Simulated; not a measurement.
**BiF3: single-point calculation**

BiF3 (Fm-3m, 4 atoms in the cell), computed with DFT, r2SCAN, dispersion d4, plane waves, PAW, no spin polarisation.

The structure was built on a prototype by a generator; it need not be a known phase. Figures and captions count atoms from 1; the log counts them from 0 in places.

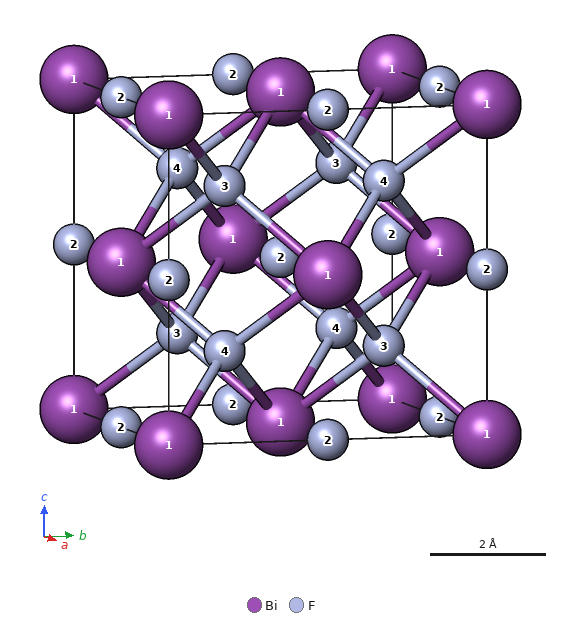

Figure 1. The input geometry (ball-and-stick view of the cell 4 times as large as that of the calculation, set on its symmetry axes, seen slightly off an axis; atoms are numbered from 1 in the order of the input).

### Input
```yaml
crystal:
  lattice:
    - [0.0, 2.8926488408, 2.8926488408]
    - [2.8926488408, 0.0, 2.8926488408]
    - [2.8926488408, 2.8926488408, 0.0]
  atoms:
    - { symbol: Bi, position: [0.0, 0.0, 0.0] }
    - { symbol: F, position: [0.5, 0.5, 0.5] }
    - { symbol: F, position: [0.25, 0.25, 0.25] }
    - { symbol: F, position: [0.75, 0.75, 0.75] }
basis:
  ecutwfc: 500
  ecutrho_ratio: 4
kpoints:
  mp_grid: { grid: [10, 10, 10] }
hamiltonian:
  xc: r2scan
  dispersion: d4
scf:
  occupations: { method: gaussian, width: 0.05 }
  n_extra_bands: 2
output:
  forces: true
  stress: true
```

Launched with:
```bash
dft run input.yaml --threads 4 --pin off --max-ram 9216MiB --backend cpu --events-out ev --progress --plain --runs-dir out
```

### Log
```
scf.n_extra_bands = 2 over 18 filled bands (N_el = 36.0): the run solves 20 bands
Engine: dft, aarch64-unknown-linux-gnu
Pseudopotentials: kind: paw
Pseudopotential: Bi, paw, valence charge 15, recommended cutoff 500 eV (meta_gga), Bi.paw
Pseudopotential: F, paw, valence charge 7, recommended cutoff 500 eV (meta_gga), F.paw
Functional definition: r2SCAN
  parameter k0 = 0.174
  parameter k1 = 0.065
  parameter a1 = 4.9479
  exchange = r2scan_x(k0 = k0, k1 = k1, a1 = a1)
  correlation = r2scan_c
Crystal: 4 atoms, lattice volume = 48.408 Å³
Basis set: ecut = 500 eV, 1243 PW (Γ), exchange–correlation on 120×120×120 points (64 copies of the dense FFT grid, shifted against one another)
Bands: 20, of which v1, the nominal top of the filled ones, is band 18 counted from 1 (17 counted from 0)
Symmetry: 48 space group operations
Space group: Fm-3m (ITA 225), of the structure as read, at distance tolerance 3.6e-5 Å
k-points: 47 of 1000
Non-local potential: Bi, projectors of the file, l = 0: 2, l = 1: 2, l = 2: 2, l = 3: 2
Non-local potential: F, projectors of the file, l = 0: 2, l = 1: 2, l = 2: 1
PAW form: soft (Blöchl's): semilocal exchange-correlation on the pseudo side does not see the compensation charge
PAW frozen core: Bi, regenerated for the run's functional (the file was generated under x = pbe(κ = 0.804, μ = 0.2195149727645171), c = pbe(β = 0.06672455060314922))
PAW frozen core: F, regenerated for the run's functional (the file was generated under x = pbe(κ = 0.804, μ = 0.2195149727645171), c = pbe(β = 0.06672455060314922))
PAW one-centre angular grid: Bi, 590 points (default); XC on 160 Gauss nodes
PAW one-centre angular grid: F, 302 points (default); XC on 160 Gauss nodes
Initial density: superposition of atomic densities (neutral atoms: chi_scale 0, normalization atom), corrected by the library's trained network
Initial wavefunctions: pseudopotential atomic-orbital guess
Functional: x = r2scan, c = r2scan; τ floored in thin density (d = 2e-4 eV/Å³)
SCF iter   1: F=—  HF=-14841.445392 eV  |F-HF|=—  |Δ(HF+E_count)|=         —  Δρ=1.40e-2  dr2=9.95e-2  dr2_τ=1.05e-1  ethr=1.77e-3  ⟨swp⟩=5.6  Hψ=4110  notcnv=0
preconditioner: auto → none  [insulator: Δε(μ)=4.867 eV  Ē_g=17.550 eV  σ=0.050 eV  W_gap=1.00  n_scr=14 (ndim 8)  ℏωp=32.0 eV  f_vac=0.000  D(μ)=0.00/eV (n_scr^D=0)  ε∞_Penn≈4.3]
SCF iter   2: F=—  HF=-14841.471711 eV  |F-HF|=—  |Δ(HF+E_count)|=   2.63e-2  Δρ=9.99e-3  dr2=1.91e-2  dr2_τ=4.31e-3  ethr=2.76e-4  ⟨swp⟩=2.6  Hψ=1979  notcnv=0
SCF iter   3: F=—  HF=-14841.467278 eV  |F-HF|=—  |Δ(HF+E_count)|=   4.43e-3  Δρ=2.73e-3  dr2=1.71e-3  dr2_τ=2.91e-4  ethr=5.29e-5  ⟨swp⟩=2.0  Hψ=1551  notcnv=0
SCF iter   4: F=—  HF=-14841.467242 eV  |F-HF|=—  |Δ(HF+E_count)|=   3.55e-5  Δρ=1.45e-3  dr2=6.95e-4  dr2_τ=6.27e-5  ethr=4.75e-6  ⟨swp⟩=2.0  Hψ=1457  notcnv=0
SCF iter   5: F=—  HF=-14841.467070 eV  |F-HF|=—  |Δ(HF+E_count)|=   1.72e-4  Δρ=1.93e-4  dr2=8.65e-6  dr2_τ=1.12e-6  ethr=1.93e-6  ⟨swp⟩=2.0  Hψ=1457  notcnv=0
SCF iter   6: F=—  HF=-14841.467074 eV  |F-HF|=—  |Δ(HF+E_count)|=   3.98e-6  Δρ=5.28e-5  dr2=7.25e-7  dr2_τ=8.30e-8  ethr=2.40e-8  ⟨swp⟩=2.1  Hψ=1819  notcnv=0
SCF iter   7: F=—  HF=-14841.467074 eV  |F-HF|=—  |Δ(HF+E_count)|=   4.45e-8  Δρ=2.25e-5  dr2=1.26e-7  dr2_τ=1.10e-8  ethr=2.78e-10  ⟨swp⟩=5.0  Hψ=3973  notcnv=0
SCF iter   8: F=-14841.467074 eV  HF=-14841.467074 eV  |F-HF|=2.67e-10  |Δ(HF+E_count)|=   1.10e-8  Δρ=2.51e-6  dr2=1.39e-9  dr2_τ=1.31e-10  ethr=2.78e-10  ⟨swp⟩=5.0  Hψ=3467  notcnv=0
SCF 1 converged in 8 iterations: F = -14841.467074 eV  dr2 = 1.39e-9
  greatest PAW one-centre occupation: 0.991 electrons in one spin orbital (limit 2), on the Bi atom at site 0 (counted from 0), in its partial waves of l = 2
```

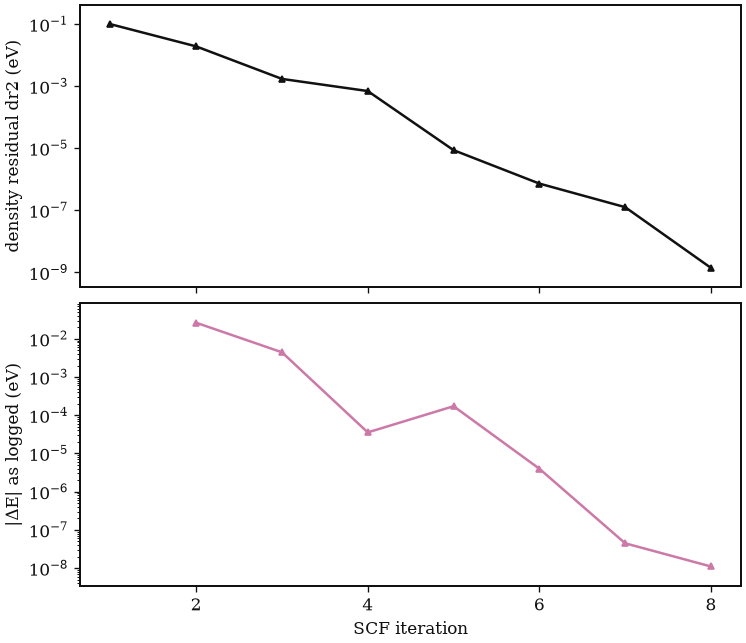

Figure 2. Convergence of the self-consistent field: density residual dr2 and size of the energy change against the SCF iteration. The residual falls at every step.

```
SCF converged after 8 iterations
Free energy (F): -14841.467074 eV
Harris-Foulkes:  -14841.467074 eV  (|F-HF|=2.67e-10)
Internal energy: -14841.467074 eV  (E = F + TS)
E sigma→0 (E₀):  -14841.467074 eV
Fermi energy:    10.134155 eV
--- Per-component energies (eV) ---
  E_band       = -130.634473
  E_kinetic    = 921.913327
  E_local      = -2569.492540  (includes V_loc(G=0)·N_el)
  E_nonlocal   = 784.513401
  E_hartree    = 852.713508
  E_xc         = -380.519002
  E_vxc        = -505.859955  (∫ρ·V_xc dr)
  E_paw        = -11295.993197  (= ΣΔE_a)
  E_vpaw       = -502.400803  (= ΣTr[D̂ρ^β])
  E_aug_tail   = 0.002443  (compensation charges beyond the density's cutoff)
  E_vtau       = 35.264254  (kinetic-family band-sum trace: ∫τ·v_τ [+ j·A + Jᵃ·Aᵃ] dr)
  E_ewald      = -3155.063793
  E_disp       = -0.322594  (pairwise vdW)
  E_core_change = 0.781373  (= ΣΔE_core)
  E_smearing   = -0.000000  (= −TS)
  E_closure    = -0.000000  (closes the sum)
  Σ components = -14841.467074   (vs F -14841.467074, Δ=0.00e0)
--- Forces (eV/Å), atoms counted from 1 ---
  atom   1  Bi    -0.00000000     0.00000000     0.00000000
  atom   2  F      0.00000000    -0.00000000     0.00000000
  atom   3  F      0.00000000    -0.00000000     0.00000000
  atom   4  F      0.00000000    -0.00000000    -0.00000000
  max |Σ_I F_I| component: 5.55e-17 eV/Å
--- Stress (GPa, compression-positive) ---
       -6.284983      -0.000000      -0.000000
        0.000000      -6.284983       0.000000
       -0.000000       0.000000      -6.284983
  P = ⅓ Tr σ = -6.2850 GPa (-62.850 kbar)
```

### Key numbers

```tsv
quantity	value
outcome	converged
space group (tolerance 0.01 Å)	Fm-3m (225)
electrons treated	36
free energy	−14841.4671 eV
Fermi energy	10.134 eV
pressure	−6.28 GPa
largest force (length of the vector)	under 0.001 eV/Å
hardware	4 threads of Arm Neoverse N1, 24 GiB of memory available, shared host
wall time	3.9 s (CPU time 14 s)
peak memory	0.48 GiB
```

### Notes

Settings chosen away from the usual ones: hamiltonian.dispersion = "d4", scf.n_extra_bands = 2. Spin–orbit coupling is left out, which matters for Bi. The cell is under a tension of 6.3 GPa at this level, so it is not at its equilibrium volume.
